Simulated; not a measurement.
# Electrostatic potential of CdS (0001), 4 units

A slab of CdS (0001), 4 units between vacuum on both sides (PBE, 12 × 12 k-points in the plane). The curve is the electrostatic potential energy of an electron, averaged over planes parallel to the surface; zero is the Fermi level.

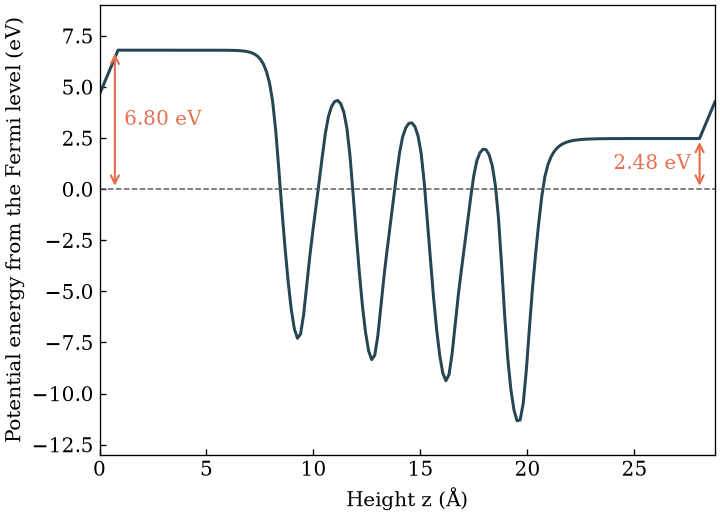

Away from the slab the potential is flat, and its height above the Fermi level is the work function: 2.48 eV on the upper face and 6.80 eV on the lower one. The difference of 4.32 eV is the step that the slab's dipole makes between its two sides. The kink at the cell's edge is the counter-step of the dipole correction. Near the atoms the curve depends on how their cores are smoothed; only its flat parts count here. With so few layers the work function can still change by about a tenth of an eV as the slab grows.

Unless a measurement is named, the values are calculated.

The run (SCF and DOS, PBE, CdS, 8 atoms, k-mesh 12×12×1, cutoff 420 eV) took 8.5 s on 8 threads of Arm Neoverse V2, shared host.
